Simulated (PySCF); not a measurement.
# Excited-state calculation of C$_{5}$H$_{5}$P

C$_{5}$H$_{5}$P (phosphorin), SMILES c1ccpcc1, computed with TDDFT OLYP/cc-pVTZ, vertical, gas phase, core orbitals frozen in the response (PySCF 2.14.0).

The geometry comes from this level: GFN2-xTB. It belongs to a series of runs on one base structure; here: OLYP/cc-pVTZ; 3 states; level_shift 0.1.

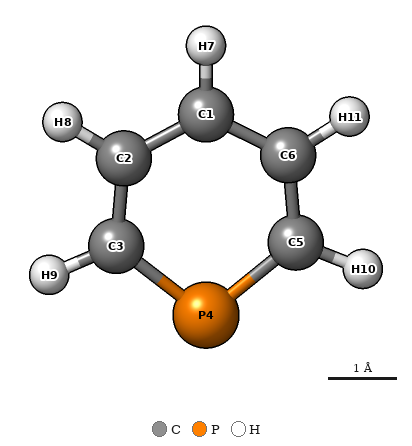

Fig. 1: The structure (ball-and-stick view, seen at a tilt; atoms are numbered from 1 in the order of the input). Bond lengths as drawn: C–C 1.38 to 1.39 Å, C–H 1.08 Å and C–P 1.73 Å.

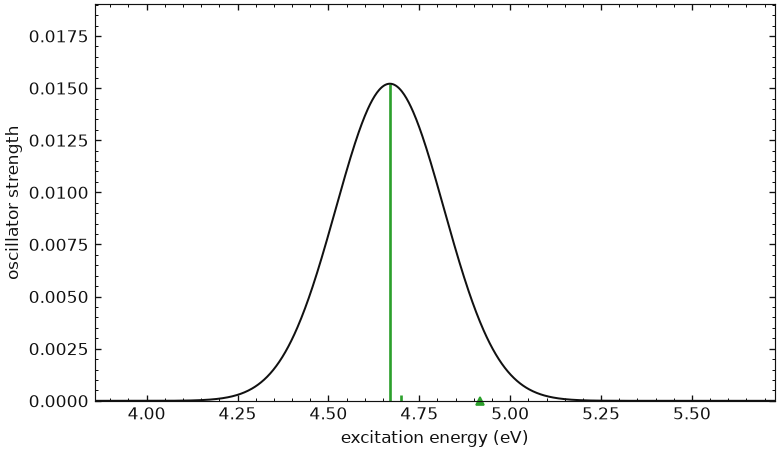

Fig. 2: Computed excitations as sticks (degenerate states added up, dark ones marked on the axis), with a Gaussian envelope of 0.35 eV full width at half maximum, scaled to the tallest. Of the 3 states the lowest lies at 4.67 eV (f = 0.015); the strongest line is at 4.67 eV, or 266 nm (f = 0.015).

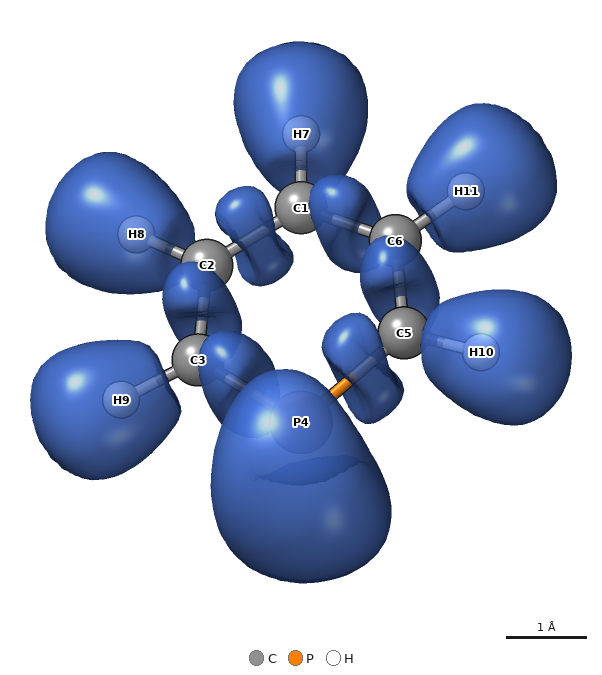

Fig. 3: Isosurface of the ELF at 0.75 (blue), seen at a tilt. Core shells and regions of very low density are left out. Profiles from the grid: C–C (1.38 Å): the ELF peaks at about 0.95 between the atoms (a covalent bond).

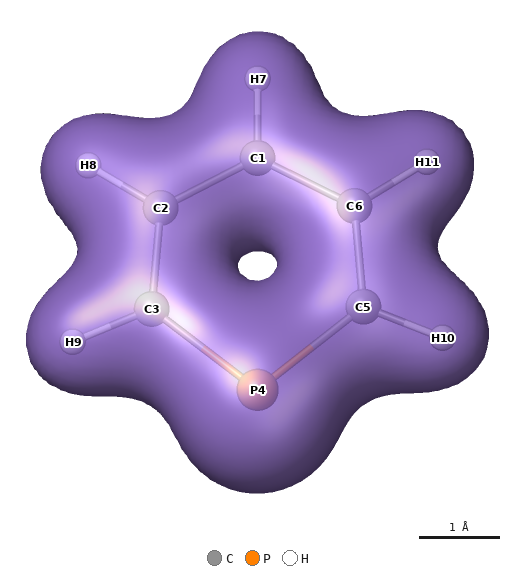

Fig. 4: Isosurface of the electron density at 0.2 e/Å³ (purple), seen at a tilt. At this value the surface is in one piece. On the grid the lowest density along these lines, outside the cores, is 2.2 e/Å³ (C–C, 1.38 Å), 1.2 e/Å³ (C–P, 1.73 Å) and 2 e/Å³ (C–H, 1.08 Å).

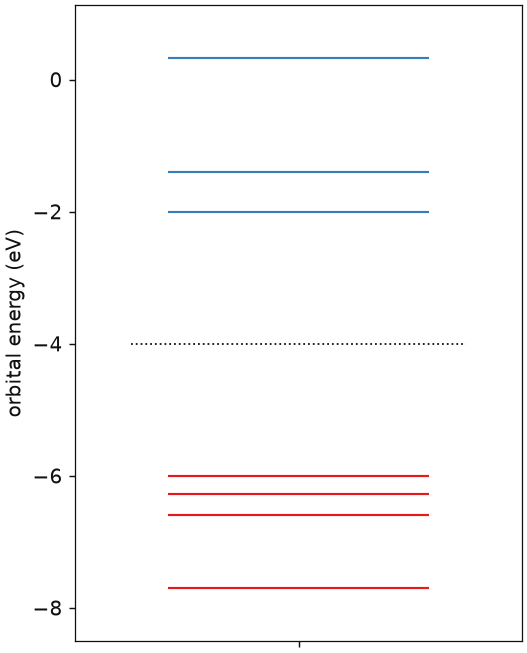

Fig. 5: Orbital energies near the frontier; the dotted line parts filled from empty levels, and levels within 0.02 eV of each other stand side by side. Highest filled −6.01 eV, lowest empty −2.01 eV, 4.00 eV apart.

The input and output of the run follow.

The input:
```
{"job": {"kind": "uv", "xc": "OLYP", "basis": "cc-pVTZ", "nstates": 3, "ntriplets": 0, "tda": false, "scf": {"level_shift": 0.1}}, "charge": 0, "multiplicity": 1}
C     -0.040792     1.143265    -0.059314
C     -1.231235     0.433938    -0.023260
C     -1.293785    -0.941906     0.043021
P      0.073302    -2.008064     0.093889
C      1.359496    -0.846078     0.039498
C      1.197716     0.521519    -0.028027
H     -0.079867     2.221954    -0.112895
H     -2.160058     0.990769    -0.048530
H     -2.269668    -1.412032     0.066520
H      2.366645    -1.244522     0.061094
H      2.083670     1.143828    -0.057960
```

The first line tells a small driver script what to run in PySCF; the rest is the geometry in Å.

Run as:
```bash
OMP_NUM_THREADS=1 python <driver script> task.json out
```

The program's output:
```
final grid: 94832 points
cycle   1  E = -534.8473649166  dE =  7.192e-01  |g| = 3.761e-01  |ddm| = 7.248e+00
cycle   2  E = -534.8242061441  dE =  2.316e-02  |g| = 4.832e-01  |ddm| = 1.484e+00
cycle   3  E = -534.8856857443  dE = -6.148e-02  |g| = 5.719e-02  |ddm| = 6.429e-01
cycle   4  E = -534.8868013644  dE = -1.116e-03  |g| = 1.541e-02  |ddm| = 1.891e-01
cycle   5  E = -534.8868492418  dE = -4.788e-05  |g| = 6.803e-03  |ddm| = 3.350e-02
cycle   6  E = -534.8868600017  dE = -1.076e-05  |g| = 2.747e-03  |ddm| = 1.136e-02
cycle   7  E = -534.8868617903  dE = -1.789e-06  |g| = 5.933e-04  |ddm| = 4.253e-03
cycle   8  E = -534.8868618809  dE = -9.066e-08  |g| = 1.099e-04  |ddm| = 1.193e-03
cycle   9  E = -534.8868618832  dE = -2.265e-09  |g| = 5.837e-05  |ddm| = 3.207e-04
cycle  10  E = -534.8868618840  dE = -7.549e-10  |g| = 8.520e-06  |ddm| = 8.342e-05
level shift removed, Fock matrix diagonalised once more
converged SCF energy = -534.8868618840

Static polarisability (au): isotropic 75.631, principal 41.550 87.839 97.503

Singlet excitations
state   eV       nm        f      main configurations
  1   4.6686    265.6   0.01521   H-1->L 0.98
  2   4.6998    263.8   0.00026   H-2->L 0.51, H->L+1 0.49
  3   4.9171    252.1   0.00000   H-1->L+1 1.00
```

Results in brief:

| quantity | value |
| --- | --- |
| outcome | converged |
| total energy | −534.886862 hartree |
| HOMO | −6.01 eV |
| LUMO | −2.01 eV |
| dipole moment | 1.62 D |
| mean polarisability | 75.63 a.u. |
| lowest excitation | 4.67 eV |
| hardware | 1 CPU thread, shared host |
| wall time | 30 s |
| peak memory | 0.75 GiB |

Remarks:

Settings chosen away from the usual ones: OLYP/cc-pVTZ; 3 states; level_shift 0.1.

Hardware used: one thread of Arm Neoverse V2. The machine was shared with other jobs.
